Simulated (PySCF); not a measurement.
## Run report: Ra⁻, atomic calculation

Ra⁻, configuration 1s2 2s2 2p6 3s2 3p6 3d10 4s2 4p6 4d10 4f14 5s2 5p6 5d10 6s2 6p6 6d1 7s2, multiplicity 2. Computed at this level: unrestricted B97-3, aug-cc-pwCVTZ-X2C plus 1 even-tempered diffuse shell per l, spin-free X2C-1e, Gaussian nucleus (PySCF).

### Input file
```python
from pyscf import gto, scf, dft, mp, cc
import basis_set_exchange as bse
mol = gto.M(atom="Ra 0 0 0", charge=-1, spin=1, symmetry="D2h",
            basis=gto.basis.parse(bse.get_basis("aug-cc-pwCVTZ-X2C", elements=["Ra"], fmt="nwchem", header=False, augment_diffuse=1)),
            nucmod="G")
mf = dft.UKS(mol, xc="HYB_GGA_XC_B97_3").sfx2c1e()
mf.irrep_nelec = {'Ag': (13, 13), 'B1g': (4, 3), 'B2g': (3, 3), 'B3g': (3, 3), 'Au': (1, 1), 'B1u': (7, 7), 'B2u': (7, 7), 'B3u': (7, 7)}
mf.kernel()
```

The script is an equivalent of what the driver set up; the driver started from orbitals of its own, so the log can be shorter than this script's would be, and it computed the properties (radii, ⟨L²⟩, response) afterwards. It held the occupations shell by shell, which the script's counts by irreducible representation don't always enforce.

Hardware: 2 threads of Arm Neoverse V2, 23 GiB of memory available, shared host.

Launched within a batch (the task file carries these settings):
```bash
OMP_NUM_THREADS=2 python <driver script> TASK.json OUT
```

### Log (extracts)
```
damping factor = 0
level_shift factor = 0
DIIS = <class 'pyscf.scf.diis.CDIIS'>
diis_start_cycle = 1
diis_space = 10
diis_damp = 0
SCF conv_tol = 1e-09
SCF conv_tol_grad = None
number electrons alpha = 45  beta = 44
XC functionals = HYB_GGA_XC_B97_3
    T. W. Keal and D. J. Tozer.,  J. Chem. Phys. 123, 121103 (2005)
cycle= 1 E= -24978.0561407401  delta_E= -0.0066  |g|= 0.0395  |ddm|= 0.831
cycle= 2 E= -24978.0567964884  delta_E= -0.000656  |g|= 0.0357  |ddm|= 0.739
cycle= 3 E= -24978.0572415722  delta_E= -0.000445  |g|= 0.00289  |ddm|= 0.188
cycle= 4 E= -24978.057269023  delta_E= -2.75e-05  |g|= 0.000579  |ddm|= 0.0825
cycle= 5 E= -24978.0572757036  delta_E= -6.68e-06  |g|= 0.000298  |ddm|= 0.0704
cycle= 6 E= -24978.0572765009  delta_E= -7.97e-07  |g|= 0.000113  |ddm|= 0.0293
cycle= 7 E= -24978.057276674  delta_E= -1.73e-07  |g|= 4.06e-05  |ddm|= 0.0118
cycle= 8 E= -24978.0572767137  delta_E= -3.98e-08  |g|= 1.36e-05  |ddm|= 0.00496
cycle= 9 E= -24978.0572767181  delta_E= -4.42e-09  |g|= 2.84e-06  |ddm|= 0.00227
cycle= 10 E= -24978.0572767183  delta_E= -1.24e-10  |g|= 1.19e-06  |ddm|= 0.000251
converged SCF energy = -24978.0572767183  <S^2> = 0.75004286  2S+1 = 2.0000429
```

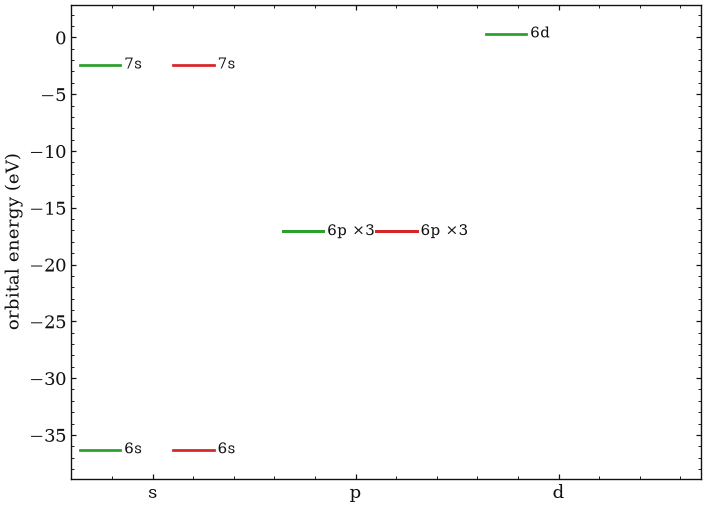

Orbital energies of the mean field, from the top down to −36.3 eV, by angular momentum, α spin at the left of each column and β at the right; ×n counts the orbitals under one label. The highest filled orbital is 6d α at 0.328 eV, the lowest empty one p α at 0.558 eV. A filled level above zero isn't a property of the atom (see the remarks).

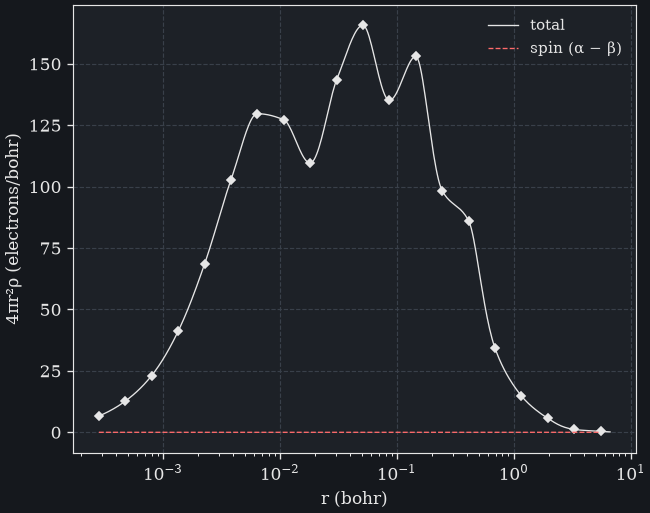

Spherically averaged radial density 4πr²ρ of the mean field and its spin part; markers are the stored points, which are sparse, and the line is a monotone interpolation between them. The largest stored value is 166 electrons/bohr at r = 0.051 bohr. Root-mean-square radii of the shells: 5p 0.873, 5d 1.06, 6s 1.78, 6p 2.21, 7s 5.15, 6d 25.1 bohr. That of 6d is set by the basis, since the level lies above zero.

### Results in brief

| quantity | value |
| --- | --- |
| outcome | converged; a filled orbital lies above zero |
| total energy | −24978.0573 hartree |
| ⟨S²⟩ | 0.750 |
| ⟨L²⟩ | 6.00 |
| SCF iterations | 10 |
| wall time | 9.6 s (CPU time 19 s) |

### Remarks

The highest filled orbital (6d, 0.328 eV) lies above zero. That is common for anions, where the functional's self-interaction leaves the outer electrons unbound; only the finite basis holds them, so such levels depend on it. Radii and densities are those of the two-component orbitals, without the picture-change correction, so the innermost s shells come out slightly too small (about 1 % for 1s near Z = 40, more for heavier atoms).
